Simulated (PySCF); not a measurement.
CH6FSi2 (SMILES C1[SiH2][F+][SiH2]1) (charge +1)

The calculation's input:

```
import pyscf.grad
from pyscf import gto, dft

mol = gto.Mole()
mol.atom = [
    ('C', (-0.603586, -1.058160, -0.209700)),
    ('F', (1.611754, -0.181997, 0.631990)),
    ('Si', (0.134588, -0.841178, 1.502785)),
    ('Si', (0.925437, -0.378231, -1.060742)),
    ('H', (-1.507996, -0.452083, -0.379268)),
    ('H', (-0.819994, -2.107700, -0.465982)),
    ('H', (-0.312892, 0.297141, 2.323249)),
    ('H', (0.653452, -2.029365, 2.201456)),
    ('H', (0.889903, 1.001230, -1.575502)),
    ('H', (1.856353, -1.325192, -1.697785)),
]
mol.verbose = 3
mol.max_memory = 3720
mol.basis = 'def2-tzvpd'
mol.charge = 1
mol.build()

mf = dft.RKS(mol, xc='pbe0')
mf = mf.density_fit(auxbasis='def2-universal-jkfit')
mf.conv_tol = 1e-09
mf.grids.level = 3
mf.max_cycle = 100
mf.kernel()
if not mf.converged:
    mf = mf.newton().run(mf.mo_coeff, mf.mo_occ)

etot = mf.e_tot
print(f'total energy: {etot:.8f} hartree')
grad = mf.Gradients().kernel()
dip = mf.dip_moment()
pop, q = mf.mulliken_pop()
```

Launched as:

```sh
OMP_NUM_THREADS=2 python run.py
```

Geometry: B3LYP-D3(BJ)/def2-SVP.

Level of theory: Gaussian-basis quantum chemistry of an isolated molecule with PySCF, energy and nuclear gradient, functional PBE0 (PySCF 2.14.0).

**What will maps of the electron density and electron localisation function show?**

Si–F (1.84 Å): ρ at the midpoint is about 0.65 e/Å³; the ELF peaks at about 0.85 in the valence shell of F, 0.6 Å from its nucleus, and is about 0.55 at the midpoint.
C–Si (1.88 Å): the density is about 0.95 e/Å³ at the midpoint; the ELF peaks at about 0.95 between the atoms (a covalent bond).

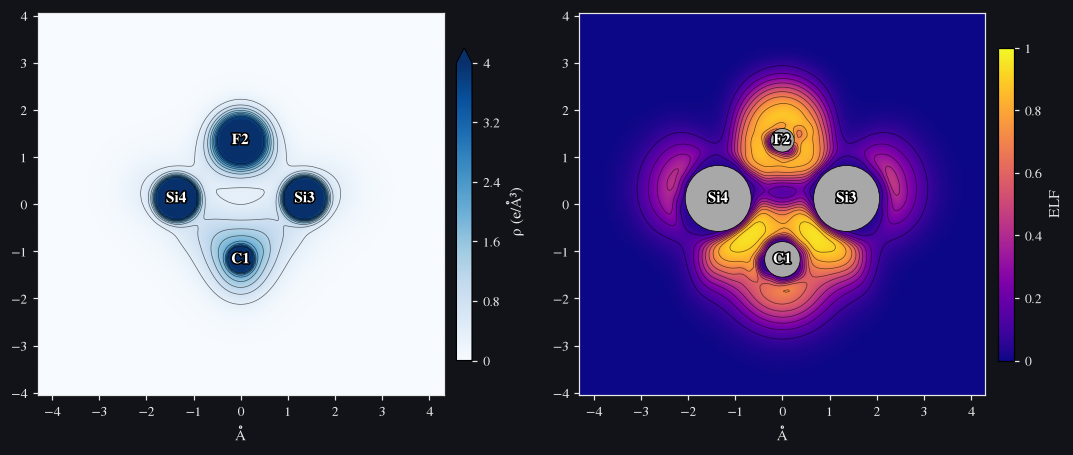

Computed electron density and electron localisation function on the plane of atoms C1, Si4 and F2, in this order. Grey discs cover the atomic cores in the ELF map. 

Time and hardware: the PySCF run behind this (10 atoms in its input) took 32 s on 2 threads of Intel Xeon Platinum 8488C (Sapphire Rapids). The host was shared with other jobs, which can slow a run.
